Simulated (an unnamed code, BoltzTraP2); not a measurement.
# SiGeC2 (invented, CuAu-ordered zincblende type): band edges against volume, part 2 of 4

How does the volume move the gap of SiGeC2 (invented, CuAu-ordered zincblende type)? The cell was relaxed beforehand at this level; its volume lies 2.1 % under that of the starting entry.

unnamed code; DFT PBEsol, scalar-relativistic, plane waves, PAW.

So far, gap on the ground-state mesh (eV): step 2 (tighter thresholds) 1.38; step 3 (effective masses) 1.38.

## (5) Bands over the whole zone, V/V0 1.06

Transport needs the bands over the whole zone. They are solved at fixed density on 14×14×10 points, with empty bands.

File input.yaml:

```yaml
crystal:
  lattice:
    - [3.2171117566, 0.0, 0.0]
    - [0.0, 3.2171117566, 0.0]
    - [0.0, 0.0, 4.5425018183]
  atoms:
    - { symbol: Si, position: [0.0, 0.0, 0.0] }
    - { symbol: Ge, position: [0.5, 0.5, 0.5] }
    - { symbol: C, position: [0.0, 0.5, 0.2362794381] }
    - { symbol: C, position: [0.5, 0.0, 0.7637205619] }
kpoints:
  mp_grid: { grid: [8, 8, 6] }
  band_path:
    path:
      - [[0.0, 0.0, 0.0], [0.0, 0.5, 0.0], [0.5, 0.5, 0.0], [0.0, 0.0, 0.0], [0.0, 0.0, 0.5], [0.0, 0.5, 0.5], [0.5, 0.5, 0.5], [0.0, 0.0, 0.5]]
      - [[0.0, 0.5, 0.0], [0.0, 0.5, 0.5]]
      - [[0.5, 0.5, 0.0], [0.5, 0.5, 0.5]]
    npoints: 8
hamiltonian:
  xc: pbesol
scf:
  occupations: { method: gaussian, width: 0.01 }
  n_extra_bands: 10
output:
  eigenvalues: true
  boltztrap: { nscf_kmesh: [14, 14, 10] }
checkpoint:
  read: start.run
  write: ck
  compress: false
  write_wavefunctions: false
  write_every: 100000
```

On the command line:

```bash
$ dft run input.yaml --threads 4 --pin off --max-ram 8192MiB --backend cpu --events-out ev --progress --plain --runs-dir out
```

Numbers of over 12 decimals in the logs are rounded to 6 here.

Log:

```text
[...]
Crystal: 4 atoms, lattice volume = 47.014 Å³
Basis set: ecut = 420 eV, 919 PW (Γ)
Bands: 23, of which v1, the nominal top of the filled ones, is band 13 counted from 1 (12 counted from 0)
Symmetry: 8 space group operations
[...]
k-points: 60 of 384 (time reversal used)
[...]
SCF iter   6: F=-5368.020789 eV  HF=-5368.020789 eV  |F-HF|=1.82e-12  |Δ(HF+E_count)|=  2.73e-12  Δρ=3.72e-9  dr2=5.04e-15  ethr=1.00e-12  ⟨swp⟩=1.0  Hψ=3000  notcnv=0
SCF 1 converged in 6 iterations: F = -5368.020789 eV  dr2 = 5.04e-15
[...]
SCF converged after 6 iterations
Free energy (F): -5368.020789 eV
[...]
Internal energy: -5368.020789 eV  (E = F + TS)
E sigma→0 (E₀):  -5368.020789 eV
Fermi energy:    10.333436 eV
[...]
--- Band table (eV; the first three rows and the last of 60) ---
  k-point 0: bands = [... 9 lower, 6.2823, 9.3202, 9.6262, 9.6262, 11.3706, 12.9935, 13.8282, 15.9664, ... 6 higher]
  k-point 1: bands = [... 9 lower, 6.4302, 8.8091, 9.2682, 9.2682, 11.4291, 13.3306, 14.3312, 15.4638, ... 6 higher]
  k-point 2: bands = [... 9 lower, 6.8542, 7.5732, 8.4847, 8.4847, 11.9741, 14.0452, 14.3284, 15.1751, ... 6 higher]
  k-point 59: bands = [... 9 lower, 4.7319, 4.9908, 4.9908, 5.0129, 14.7671, 14.7671, 16.5835, 17.9952, ... 6 higher]
```

Wall time 5.1 s (4 threads of Arm Neoverse V2, shared host); peak memory 0.39 GiB; 19 s of CPU time.

Electronic bands along the path, in eV, zero at the Fermi level of the run; v1 is the highest filled band, c1 the lowest empty one:

| point | v4 | v3 | v2 | v1 | c1 | c2 | c3 | c4 |
| --- | --- | --- | --- | --- | --- | --- | --- | --- |
| Γ | -4.05 | -1.01 | -0.71 | -0.71 | 1.04 | 2.66 | 3.50 | 5.63 |
| X | -5.18 | -4.97 | -2.33 | -1.81 | 3.77 | 4.58 | 6.33 | 6.71 |
| M | -4.13 | -3.98 | -3.98 | -3.85 | 0.71 | 0.71 | 2.04 | 3.62 |
| Γ | -4.05 | -1.01 | -0.71 | -0.71 | 1.04 | 2.66 | 3.50 | 5.63 |
| Z | -3.01 | -3.01 | -2.48 | -2.48 | 2.34 | 3.09 | 4.49 | 4.78 |
| R | -2.26 | -2.00 | -1.83 | -1.63 | 2.70 | 3.51 | 5.64 | 5.92 |
| A | -5.60 | -5.34 | -5.34 | -5.32 | 4.43 | 4.43 | 6.25 | 7.66 |
| Z | -3.01 | -3.01 | -2.48 | -2.48 | 2.34 | 3.09 | 4.49 | 4.78 |
| jump to X | -5.18 | -4.97 | -2.33 | -1.81 | 3.77 | 4.58 | 6.33 | 6.71 |
| R | -2.26 | -2.00 | -1.83 | -1.63 | 2.70 | 3.51 | 5.64 | 5.92 |
| jump to M | -4.13 | -3.98 | -3.98 | -3.85 | 0.71 | 0.71 | 2.04 | 3.62 |
| A | -5.60 | -5.34 | -5.34 | -5.32 | 4.43 | 4.43 | 6.25 | 7.66 |

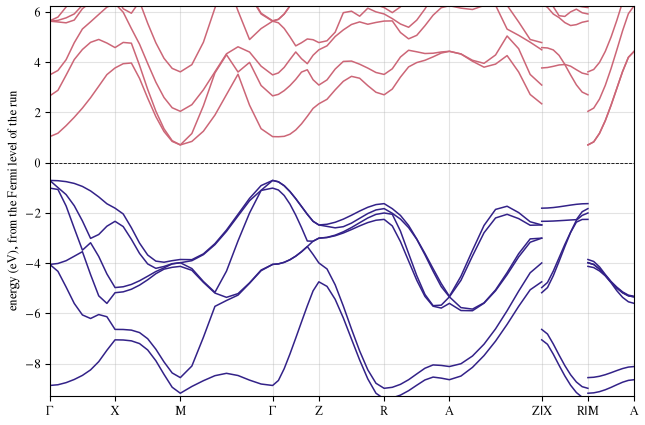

Electronic bands along the path; lines of filled and empty bands in two colours.

The path shows an indirect gap of 1.41 eV (valence top at Γ, conduction bottom at M). The least direct gap is 1.74 eV.

## (6) Effective masses, V/V0 1.06

input.yaml, the sections that differ from step 5:

```yaml
kpoints:
  mp_grid: { grid: [8, 8, 6] }
output:
  eigenvalues: true
  eigenstates:
    kpoints:
      - [-0.5, -0.5, 0.0]
      - [-0.495903846, -0.5, 0.0]
      - [-0.5, -0.495903846, 0.0]
      - [-0.5, -0.5, 0.005783693]
      - [-0.497103582, -0.497103582, 0.0]
      - [-0.497103582, -0.502896418, 0.0]
      - [-0.497103582, -0.5, 0.004089689]
      - [-0.497103582, -0.5, -0.004089689]
      [... 151 more points cut here ...]
# crystal, hamiltonian, scf, checkpoint: as in step 5
```

Log:

```text
[...]
Crystal: 4 atoms, lattice volume = 47.014 Å³
Basis set: ecut = 420 eV, 919 PW (Γ)
Bands: 23, of which v1, the nominal top of the filled ones, is band 13 counted from 1 (12 counted from 0)
Symmetry: 8 space group operations
[...]
k-points: 60 of 384 (time reversal used)
[...]
--- Band table (eV; the first three rows and the last of 60) ---
  k-point 0: bands = [... 9 lower, 6.2823, 9.3202, 9.6262, 9.6262, 11.3706, 12.9935, 13.8282, 15.9664, ... 6 higher]
  k-point 1: bands = [... 9 lower, 6.4302, 8.8091, 9.2682, 9.2682, 11.4291, 13.3306, 14.3312, 15.4638, ... 6 higher]
  k-point 2: bands = [... 9 lower, 6.8542, 7.5732, 8.4847, 8.4847, 11.9741, 14.0452, 14.3284, 15.1751, ... 6 higher]
  k-point 59: bands = [... 9 lower, 4.7319, 4.9908, 4.9908, 5.0129, 14.7671, 14.7671, 16.5835, 17.9952, ... 6 higher]
[key lines of the parts left out:]
SCF converged after 6 iterations
Free energy (F): -5368.020789 eV
Fermi energy:    10.333436 eV
```

It took 3.9 s on 4 threads; peak memory 0.39 GiB.

At V/V0 = 1.06 the gap is 1.41 eV, from Γ to M, against 1.38 eV (Γ to M) at 1.

## (7) Another volume, V/V0 1.03

The next volume of the series.

The cell differs from the one that the last finished run ended in (a 3.217 → 3.187 Å, b 3.217 → 3.187 Å, c 4.543 → 4.497 Å).

File input.yaml:

```yaml
crystal:
  lattice:
    - [3.1872435717, 0.0, 0.0]
    - [0.0, 3.1872435717, 0.0]
    - [0.0, 0.0, 4.4970555998]
  atoms:
    - { symbol: Si, position: [0.0, 0.0, 0.0] }
    - { symbol: Ge, position: [0.5, 0.5, 0.5] }
    - { symbol: C, position: [0.0, 0.5, 0.2363449549] }
    - { symbol: C, position: [0.5, 0.0, 0.7636550451] }
kpoints:
  mp_grid: { grid: [8, 8, 6] }
hamiltonian:
  xc: pbesol
scf:
  occupations: { method: gaussian, width: 0.02 }
output:
  forces: true
  stress: true
  eigenvalues: true
  write_density: true
  write_potential: true
  elf: true
  volumetric_format: npy
relax:
  adjacent_minimum: "off"
  f_tol: 0.001
  max_steps: 60
  cell: { stress_tol: 0.02, fix: [volume] }
```

Log:

```text
[...]
Crystal: 4 atoms, lattice volume = 45.683 Å³
Basis set: ecut = 420 eV, 903 PW (Γ), exchange–correlation on 48×48×64 points (8 copies of the dense FFT grid, shifted against one another)
Bands: 17, of which v1, the nominal top of the filled ones, is band 13 counted from 1 (12 counted from 0)
Symmetry: 8 space group operations
[...]
k-points: 60 of 384 (time reversal used)
[...]
--- Relaxed structure (3 steps of the walk, 3 accepted, 1 SCFs on fresh bases) ---
[...]
cell:  # Å, volume = 45.6834 Å³
    - [3.186835, 0.0, 0]
    - [0.0, 3.186835, 0.0]
    - [0, 0.0, 4.498210]
  atoms:
    - { symbol: Si, position: [0, 0.0, 0] }
    - { symbol: Ge, position: [0.5, 0.5, 0.5] }
    - { symbol: C, position: [0, 0.5, 0.236328] }
    - { symbol: C, position: [0.5, 0.0, 0.763672] }
[key lines of the parts left out:]
SCF converged after 5 iterations
Free energy (F): -5368.088585 eV
Fermi energy:    10.720288 eV
P = ⅓ Tr σ = -5.6703 GPa (-56.703 kbar)
```

Wall time 4.5 s (4 threads); peak memory 0.4 GiB; 17 s of CPU time.

Little changed from the start: no atom moved by 0.005 Å and no cell edge by 0.1 %.

## (8) Bands over the whole zone, V/V0 1.03

File input.yaml:

```yaml
crystal:
  lattice:
    - [3.1868345253, 0.0, 0.0]
    - [0.0, 3.1868345253, 0.0]
    - [0.0, 0.0, 4.4982101137]
  atoms:
    - { symbol: Si, position: [0.0, 0.0, 0.0] }
    - { symbol: Ge, position: [0.5, 0.5, 0.5] }
    - { symbol: C, position: [0.0, 0.5, 0.2363283814] }
    - { symbol: C, position: [0.5, 0.0, 0.7636716186] }
kpoints:
  mp_grid: { grid: [8, 8, 6] }
  band_path:
    path:
      - [[0.0, 0.0, 0.0], [0.0, 0.5, 0.0], [0.5, 0.5, 0.0], [0.0, 0.0, 0.0], [0.0, 0.0, 0.5], [0.0, 0.5, 0.5], [0.5, 0.5, 0.5], [0.0, 0.0, 0.5]]
      - [[0.0, 0.5, 0.0], [0.0, 0.5, 0.5]]
      - [[0.5, 0.5, 0.0], [0.5, 0.5, 0.5]]
    npoints: 8
hamiltonian:
  xc: pbesol
scf:
  occupations: { method: gaussian, width: 0.01 }
  n_extra_bands: 10
output:
  eigenvalues: true
  boltztrap: { nscf_kmesh: [14, 14, 10] }
checkpoint:
  read: start.run
  write: ck
  compress: false
  write_wavefunctions: false
  write_every: 100000
```

Log:

```text
[...]
Crystal: 4 atoms, lattice volume = 45.683 Å³
Basis set: ecut = 420 eV, 903 PW (Γ)
Bands: 23, of which v1, the nominal top of the filled ones, is band 13 counted from 1 (12 counted from 0)
Symmetry: 8 space group operations
[...]
k-points: 60 of 384 (time reversal used)
[...]
--- Band table (eV; the first three rows and the last of 60) ---
  k-point 0: bands = [... 9 lower, 6.5975, 9.6979, 10.0209, 10.0209, 11.7696, 13.4960, 14.4907, 16.5192, ... 6 higher]
  k-point 1: bands = [... 9 lower, 6.7491, 9.2080, 9.6543, 9.6543, 11.8360, 13.8124, 14.9946, 16.0095, ... 6 higher]
  k-point 2: bands = [... 9 lower, 7.1843, 7.9860, 8.8511, 8.8511, 12.4023, 14.5348, 14.8365, 15.8217, ... 6 higher]
  k-point 59: bands = [... 9 lower, 4.9771, 5.2564, 5.2564, 5.2855, 15.2092, 15.2092, 17.2492, 18.6373, ... 6 higher]
[key lines of the parts left out:]
SCF converged after 6 iterations
Free energy (F): -5368.088600 eV
Fermi energy:    10.720287 eV
```

It took 5 s on 4 threads; peak memory 0.39 GiB; 19 s of CPU time.

Electronic bands along the path, in eV, zero at the Fermi level of the run; v1 is the highest filled band, c1 the lowest empty one:

| point | v4 | v3 | v2 | v1 | c1 | c2 | c3 | c4 |
| --- | --- | --- | --- | --- | --- | --- | --- | --- |
| Γ | -4.12 | -1.02 | -0.70 | -0.70 | 1.05 | 2.78 | 3.77 | 5.80 |
| X | -5.27 | -5.07 | -2.35 | -1.83 | 3.87 | 4.74 | 6.52 | 6.93 |
| M | -4.19 | -4.05 | -4.05 | -3.93 | 0.70 | 0.70 | 2.13 | 3.71 |
| Γ | -4.12 | -1.02 | -0.70 | -0.70 | 1.05 | 2.78 | 3.77 | 5.80 |
| Z | -3.05 | -3.05 | -2.52 | -2.52 | 2.42 | 3.18 | 4.63 | 4.96 |
| R | -2.27 | -2.02 | -1.83 | -1.64 | 2.94 | 3.75 | 5.75 | 6.03 |
| A | -5.74 | -5.46 | -5.46 | -5.43 | 4.49 | 4.49 | 6.53 | 7.92 |
| Z | -3.05 | -3.05 | -2.52 | -2.52 | 2.42 | 3.18 | 4.63 | 4.96 |
| jump to X | -5.27 | -5.07 | -2.35 | -1.83 | 3.87 | 4.74 | 6.52 | 6.93 |
| R | -2.27 | -2.02 | -1.83 | -1.64 | 2.94 | 3.75 | 5.75 | 6.03 |
| jump to M | -4.19 | -4.05 | -4.05 | -3.93 | 0.70 | 0.70 | 2.13 | 3.71 |
| A | -5.74 | -5.46 | -5.46 | -5.43 | 4.49 | 4.49 | 6.53 | 7.92 |

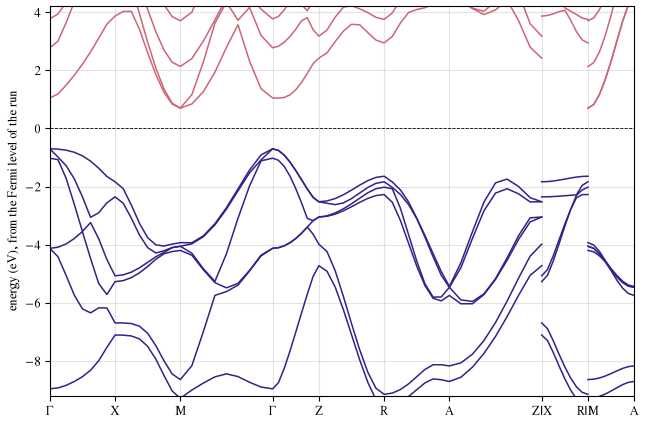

Electronic bands along the path; lines of filled and empty bands in two colours.

The path shows an indirect gap of 1.40 eV (valence top at Γ, conduction bottom at M). The least direct gap is 1.75 eV.

## (9) Effective masses, V/V0 1.03

input.yaml, the sections that differ from step 8:

```yaml
kpoints:
  mp_grid: { grid: [8, 8, 6] }
output:
  eigenvalues: true
  eigenstates:
    kpoints:
      - [-0.5, -0.5, 0.0]
      - [-0.495942396, -0.5, 0.0]
      - [-0.5, -0.495942396, 0.0]
      - [-0.5, -0.5, 0.005727299]
      - [-0.497130841, -0.497130841, 0.0]
      - [-0.497130841, -0.502869159, 0.0]
      - [-0.497130841, -0.5, 0.004049812]
      - [-0.497130841, -0.5, -0.004049812]
      [... 151 more points cut here ...]
# crystal, hamiltonian, scf, checkpoint: as in step 8
```

Log:

```text
[...]
Crystal: 4 atoms, lattice volume = 45.683 Å³
Basis set: ecut = 420 eV, 903 PW (Γ)
Bands: 23, of which v1, the nominal top of the filled ones, is band 13 counted from 1 (12 counted from 0)
Symmetry: 8 space group operations
[...]
k-points: 60 of 384 (time reversal used)
[...]
--- Band table (eV; the first three rows and the last of 60) ---
  k-point 0: bands = [... 9 lower, 6.5975, 9.6979, 10.0209, 10.0209, 11.7696, 13.4960, 14.4907, 16.5192, ... 6 higher]
  k-point 1: bands = [... 9 lower, 6.7491, 9.2080, 9.6543, 9.6543, 11.8360, 13.8124, 14.9946, 16.0095, ... 6 higher]
  k-point 2: bands = [... 9 lower, 7.1843, 7.9860, 8.8511, 8.8511, 12.4023, 14.5348, 14.8365, 15.8217, ... 6 higher]
  k-point 59: bands = [... 9 lower, 4.9771, 5.2564, 5.2564, 5.2855, 15.2092, 15.2092, 17.2492, 18.6373, ... 6 higher]
[key lines of the parts left out:]
SCF converged after 6 iterations
Free energy (F): -5368.088600 eV
Fermi energy:    10.720287 eV
```

It took 4 s on 4 threads; peak memory 0.39 GiB; 15 s of CPU time.

At V/V0 = 1.03 the gap is 1.40 eV, from Γ to M, against 1.41 eV (Γ to M) at 1.06.

## (10) Another volume, V/V0 0.97

The next volume of the series.

The cell differs from the one that the last finished run ended in (a 3.187 → 3.124 Å, b 3.187 → 3.124 Å, c 4.498 → 4.408 Å).

File input.yaml:

```yaml
crystal:
  lattice:
    - [3.1241131656, 0.0, 0.0]
    - [0.0, 3.1241131656, 0.0]
    - [0.0, 0.0, 4.4079814704]
  atoms:
    - { symbol: Si, position: [0.0, 0.0, 0.0] }
    - { symbol: Ge, position: [0.5, 0.5, 0.5] }
    - { symbol: C, position: [0.0, 0.5, 0.2363449549] }
    - { symbol: C, position: [0.5, 0.0, 0.7636550451] }
kpoints:
  mp_grid: { grid: [8, 8, 6] }
hamiltonian:
  xc: pbesol
scf:
  occupations: { method: gaussian, width: 0.02 }
output:
  forces: true
  stress: true
  eigenvalues: true
relax:
  adjacent_minimum: "off"
  f_tol: 0.001
  max_steps: 60
  cell: { stress_tol: 0.02, fix: [volume] }
```

Log:

```text
[...]
Crystal: 4 atoms, lattice volume = 43.022 Å³
Basis set: ecut = 420 eV, 855 PW (Γ), exchange–correlation on 48×48×60 points (8 copies of the dense FFT grid, shifted against one another)
Bands: 17, of which v1, the nominal top of the filled ones, is band 13 counted from 1 (12 counted from 0)
Symmetry: 8 space group operations
[...]
k-points: 60 of 384 (time reversal used)
[...]
--- Relaxed structure (2 steps of the walk, 2 accepted, 1 SCFs on fresh bases) ---
[...]
cell:  # Å, volume = 43.0223 Å³
    - [3.124626, 0, 0]
    - [0, 3.124626, 0]
    - [1.0030791304341592e-19, 0, 4.406536]
  atoms:
    - { symbol: Si, position: [0, 0, 0] }
    - { symbol: Ge, position: [0.5, 0.5, 0.500000] }
    - { symbol: C, position: [0, 0.5, 0.236353] }
    - { symbol: C, position: [0.5, 0, 0.763647] }
[key lines of the parts left out:]
SCF converged after 5 iterations
Free energy (F): -5368.086002 eV
Fermi energy:    11.559452 eV
P = ⅓ Tr σ = 6.6031 GPa (66.031 kbar)
```

Wall time 3.2 s (4 threads); peak memory 0.4 GiB.

Little changed from the start: no atom moved by 0.005 Å and no cell edge by 0.1 %.

## (11) Bands over the whole zone, V/V0 0.97

File input.yaml:

```yaml
crystal:
  lattice:
    - [3.1246255232, 0.0, 0.0]
    - [0.0, 3.1246255232, 0.0]
    - [0.0, 0.0, 4.4065359996]
  atoms:
    - { symbol: Si, position: [0.0, 0.0, 0.0] }
    - { symbol: Ge, position: [0.5, 0.5, 0.5] }
    - { symbol: C, position: [0.0, 0.5, 0.2363533366] }
    - { symbol: C, position: [0.5, 0.0, 0.7636466634] }
kpoints:
  mp_grid: { grid: [8, 8, 6] }
  band_path:
    path:
      - [[0.0, 0.0, 0.0], [0.0, 0.5, 0.0], [0.5, 0.5, 0.0], [0.0, 0.0, 0.0], [0.0, 0.0, 0.5], [0.0, 0.5, 0.5], [0.5, 0.5, 0.5], [0.0, 0.0, 0.5]]
      - [[0.0, 0.5, 0.0], [0.0, 0.5, 0.5]]
      - [[0.5, 0.5, 0.0], [0.5, 0.5, 0.5]]
    npoints: 8
hamiltonian:
  xc: pbesol
scf:
  occupations: { method: gaussian, width: 0.01 }
  n_extra_bands: 10
output:
  eigenvalues: true
  boltztrap: { nscf_kmesh: [14, 14, 10] }
checkpoint:
  read: start.run
  write: ck
  compress: false
  write_wavefunctions: false
  write_every: 100000
```

Log:

```text
[...]
Crystal: 4 atoms, lattice volume = 43.022 Å³
Basis set: ecut = 420 eV, 855 PW (Γ)
Bands: 23, of which v1, the nominal top of the filled ones, is band 13 counted from 1 (12 counted from 0)
Symmetry: 8 space group operations
[...]
k-points: 60 of 384 (time reversal used)
[...]
--- Band table (eV; the first three rows and the last of 60) ---
  k-point 0: bands = [... 9 lower, 7.2819, 10.5136, 10.8784, 10.8784, 12.6378, 14.5532, 15.9325, 17.7198, ... 6 higher]
  k-point 1: bands = [... 9 lower, 7.4420, 10.0645, 10.4928, 10.4928, 12.7167, 14.8471, 16.4165, 17.2027, ... 6 higher]
  k-point 2: bands = [... 9 lower, 7.9011, 8.8751, 9.6471, 9.6471, 13.3278, 15.5844, 15.9412, 17.2066, ... 6 higher]
  k-point 59: bands = [... 9 lower, 5.5087, 5.8340, 5.8340, 5.8787, 16.1668, 16.1668, 18.6936, 19.9761, ... 6 higher]
[key lines of the parts left out:]
SCF converged after 7 iterations
Free energy (F): -5368.086007 eV
Fermi energy:    11.559452 eV
```

Run time: 4.9 s. Hardware: 4 threads; peak memory 0.38 GiB; 19 s of CPU time.

## (12) Curvature at the band edges, V/V0 0.97

input.yaml, the sections that differ from step 11:

```yaml
kpoints:
  mp_grid: { grid: [8, 8, 6] }
output:
  eigenvalues: true
  eigenstates:
    kpoints:
      - [-0.5, -0.5, 0.0]
      - [-0.496021603, -0.5, 0.0]
      - [-0.5, -0.496021603, 0.0]
      - [-0.5, -0.5, 0.005610576]
      - [-0.497186849, -0.497186849, 0.0]
      - [-0.497186849, -0.502813151, 0.0]
      - [-0.497186849, -0.5, 0.003967276]
      - [-0.497186849, -0.5, -0.003967276]
      [... 151 more points cut here ...]
# crystal, hamiltonian, scf, checkpoint: as in step 11
```

Log:

```text
[...]
Crystal: 4 atoms, lattice volume = 43.022 Å³
Basis set: ecut = 420 eV, 855 PW (Γ)
Bands: 23, of which v1, the nominal top of the filled ones, is band 13 counted from 1 (12 counted from 0)
Symmetry: 8 space group operations
[...]
k-points: 60 of 384 (time reversal used)
[...]
--- Band table (eV; the first three rows and the last of 60) ---
  k-point 0: bands = [... 9 lower, 7.2819, 10.5136, 10.8784, 10.8784, 12.6378, 14.5532, 15.9325, 17.7198, ... 6 higher]
  k-point 1: bands = [... 9 lower, 7.4420, 10.0645, 10.4928, 10.4928, 12.7167, 14.8471, 16.4165, 17.2027, ... 6 higher]
  k-point 2: bands = [... 9 lower, 7.9011, 8.8751, 9.6471, 9.6471, 13.3278, 15.5844, 15.9412, 17.2066, ... 6 higher]
  k-point 59: bands = [... 9 lower, 5.5087, 5.8340, 5.8340, 5.8787, 16.1668, 16.1668, 18.6936, 19.9761, ... 6 higher]
[key lines of the parts left out:]
SCF converged after 7 iterations
Free energy (F): -5368.086007 eV
Fermi energy:    11.559452 eV
```

The job ended after 3.9 s (4 threads; peak memory 0.38 GiB).

Principal masses from central differences at 0.008 and 0.03 1/Å; none where several bands meet, where no mass tensor could be fitted or where the gap at the point is too small for a parabola. Band extrema:

| band | point | k1 | k2 | k3 | valleys in the zone | degeneracy | E - E_VBM (eV) | direct gap there (eV) | m1 (m_e) | m2 (m_e) | m3 (m_e) | DOS mass of one valley (m_e) | conductivity mass (m_e) | non-parabolicity (1/eV) |
| --- | --- | --- | --- | --- | --- | --- | --- | --- | --- | --- | --- | --- | --- | --- |
| conduction | M | -0.5 | -0.5 | 0 | 1 | 2 | 1.362 | 4.759 | - | - | - | - | - | - |
| conduction | Γ | 0 | 0 | 0 | 1 | 1 | 1.759 | 1.759 | - | - | - | - | - | - |
| valence | Γ | 0 | 0 | 0 | 1 | 2 | 0 | 1.759 | - | - | - | - | - | - |

At V/V0 = 0.97 the gap is 1.36 eV, from Γ to M, against 1.40 eV (Γ to M) at 1.03.

(Part 2 of 4 ends here.)

[Launcher and loader lines and one remark on files are left out of these logs.]

[Logs are printed without paths, hosts, clocks, repeated set-up lines and the standing remarks that a program may print on its own settings, such as how far it seeks lower states.]

[Hosts, paths, dates, database ids (printed as entryN), source tags and the programs' standing remarks are cut or masked in the printed files.]
